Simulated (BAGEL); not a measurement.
# NaSH (SMILES [Na][SH]): B3LYP/6-31G(d) (density fitting with qzvpp-jkfit, spherical functions)

What is the energy change on altering one bond length of NaSH at B3LYP/6-31G* (density fitting with qzvpp-jkfit, spherical functions)? 

The results are computed with BAGEL 1.2.2.

### Step 1. The molecule

The species is NaSH (3 atoms), meant as a singlet with charge 0. As SMILES, `[Na][SH]`. The shape is that of a PBE0-D4/def2-TZVP optimisation.

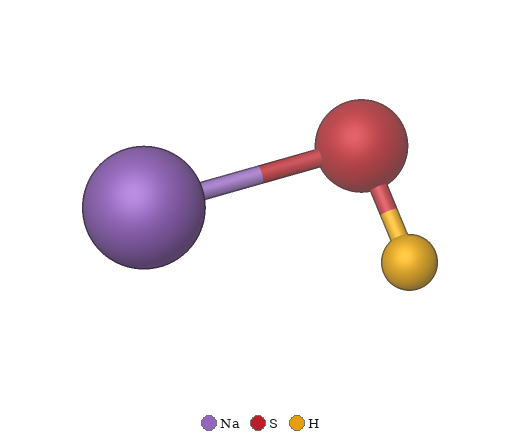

The structure, seen from a chosen angle (sodium purple, sulfur red, hydrogen amber).

### Step 2. The energy at B3LYP/6-31G(d) (density fitting with qzvpp-jkfit, spherical functions)

The input, calc.json:

```json
{ "bagel" : [

{
  "title" : "molecule",
  "basis" : "6-31gs.json",
  "df_basis" : "qzvpp-jkfit",
  "angstrom" : "true",
  "geometry" : [
    { "atom" : "Na", "xyz" : [    1.522800,   -0.206700,    0.802700 ] },
    { "atom" : "S", "xyz" : [   -0.548100,    0.679300,   -0.223400 ] },
    { "atom" : "H", "xyz" : [   -0.985700,   -0.537400,   -0.592500 ] }
  ]
},
{
  "title" : "ks",
  "xc_func" : "b3lyp",
  "charge" : 0
},
{
  "title" : "print",
  "file" : "orbitals.molden",
  "orbitals" : "true"
}

]}
```

The basis set 6-31G* is read from a file made from the Basis Set Exchange's data (not shown).

Command:

```console
$ BAGEL_NUM_THREADS=1 BAGEL calc.json > calc.out
```

Output:

```text
* using 1 threads per process

  ===============================================================
  ===============================================================

  *** Geometry ***

  { "atom" : "Na", "xyz" : [      2.877675,     -0.390606,      1.516883 ] },
  { "atom" : "S", "xyz" : [     -1.035759,      1.283691,     -0.422165 ] },
  { "atom" : "H", "xyz" : [     -1.862703,     -1.015539,     -1.119663 ] },

  Number of auxiliary basis functions:      258

  Since a DF basis is specified, we compute 2- and 3-index integrals:
    o Being stored without compression. Storage requirement is 0.003 GB

  Number of basis functions:       38
  Number of electrons      :       28

    * METHOD: MOLECULE                             0.05

  *** Kohn-Sham DFT ***

    * Removing 3723 points whose weight is below 1.00e-10
    * Grid points: 40995

  === Nuclear Repulsion ===
    45.9389578958

       - DIIS with orbital gradients will be used.

  === KS iteration (b3lyp / 6-31gs.json) ===
      0       -557.09429043          0.08920151           0.05
      1       -554.43238922          0.09743548           0.04
      2       -558.64677682          0.09102963           0.04
      3       -560.83178961          0.02886387           0.04
      4       -561.10073623          0.00765575           0.04
      5       -561.11259898          0.00299538           0.04
      6       -561.11392503          0.00038465           0.04
      7       -561.11395244          0.00007197           0.04
      8       -561.11395353          0.00002237           0.04
      9       -561.11395362          0.00001316           0.04
     10       -561.11395365          0.00000020           0.04
     11       -561.11395365          0.00000007           0.04
     12       -561.11395365          0.00000002           0.04
     13       -561.11395365          0.00000001           0.04
    * SCF iteration converged.

    * Permanent dipole moment:
           (   -2.533255,     1.336902,    -1.227730) a.u.

    * METHOD: KS                                   0.61

    * METHOD: PRINT                                0.00

  ===============================================================
```

Run time: 0.82 s. Hardware: 1 thread of Arm Neoverse V2, shared host.

### Step 3. The distorted shape

The input, input.json:

```json
{ "bagel" : [

{
  "title" : "molecule",
  "basis" : "6-31gs.json",
  "df_basis" : "qzvpp-jkfit",
  "angstrom" : "true",
  "geometry" : [
    { "atom" : "Na", "xyz" : [       1.741607,       0.401671,       0.987256 ] },
    { "atom" : "S", "xyz" : [      -0.329293,       1.287671,      -0.038844 ] },
    { "atom" : "H", "xyz" : [      -0.985700,      -0.537400,      -0.592500 ] }
  ]
},

{
  "title" : "ks",
  "xc_func" : "b3lyp"
},

{
  "title" : "print",
  "file" : "orbitals.molden",
  "orbitals" : "true"
}

]}
```

The basis set 6-31G* is read from a file made from the Basis Set Exchange's data (not shown).

Command:

```console
$ BAGEL_NUM_THREADS=1 BAGEL input.json > input.out
```

Output:

```text
* using 1 threads per process

  ===============================================================
  ===============================================================

  *** Geometry ***

  { "atom" : "Na", "xyz" : [      3.291160,      0.759048,      1.865643 ] },
  { "atom" : "S", "xyz" : [     -0.622274,      2.433346,     -0.073405 ] },
  { "atom" : "H", "xyz" : [     -1.862703,     -1.015539,     -1.119663 ] },

  Number of auxiliary basis functions:      258

  Since a DF basis is specified, we compute 2- and 3-index integrals:
    o Being stored without compression. Storage requirement is 0.003 GB

  Number of basis functions:       38
  Number of electrons      :       28

    * METHOD: MOLECULE                             0.05

  *** Kohn-Sham DFT ***

    * Removing 3329 points whose weight is below 1.00e-10
    * Grid points: 41389

  === Nuclear Repulsion ===
    43.5953900474

       - DIIS with orbital gradients will be used.

  === KS iteration (b3lyp / 6-31gs.json) ===
      0       -556.95785882          0.08314856           0.06
      1       -553.40486028          0.08379552           0.04
      2       -557.80570487          0.10393963           0.04
      3       -559.89491195          0.04787996           0.04
      4       -560.98796984          0.01335873           0.04
      5       -560.99437299          0.01531462           0.04
      6       -560.99977305          0.01366073           0.04
      7       -561.03072968          0.00698586           0.04
      8       -561.04095094          0.00052862           0.04
      9       -561.04100230          0.00013215           0.04
     10       -561.04100434          0.00003151           0.04
     11       -561.04100458          0.00000385           0.04
     12       -561.04100459          0.00000088           0.04
     13       -561.04100459          0.00000037           0.04
     14       -561.04100459          0.00000022           0.04
     15       -561.04100459          0.00000001           0.04
    * SCF iteration converged.

    * Permanent dipole moment:
           (   -2.705456,     1.010877,    -1.356421) a.u.

    * METHOD: KS                                   0.73

    * METHOD: PRINT                                0.00

  ===============================================================
```

Run time: 0.95 s. Hardware: 1 thread of Arm Neoverse V2, shared host.

### Step 4. Summary of results

Level: B3LYP/6-31G* (density fitting with qzvpp-jkfit, spherical functions).

| quantity | value |
| --- | --- |
| first shape: total energy | -561.11395 Eh |
| first shape: dipole moment | 7.92 D |
| first shape: HOMO energy | -4.93 eV |
| first shape: LUMO energy | -1.98 eV |
| first shape: HOMO–LUMO gap | 2.95 eV |
| distorted shape: total energy | -561.04100 Eh |
| distorted shape: dipole moment | 8.11 D |
| distorted shape: HOMO energy | -5.11 eV |
| distorted shape: LUMO energy | -2.08 eV |
| distorted shape: HOMO–LUMO gap | 3.03 eV |
| energy change with the S2–H3 bond stretched from 1.345 to 2.017 Å | 1.985 eV |

In words: One bond (distorted shape) is far stretched, which a spin-restricted single reference describes badly; a broken-symmetry solution may lie lower. With the S2–H3 bond stretched from 1.345 to 2.017 Å the energy rises by 1.99 eV (192 kJ/mol). The first shape isn't relaxed at this level, so the change isn't measured from a minimum. A restricted reference can't describe the breaking bond well at this length.
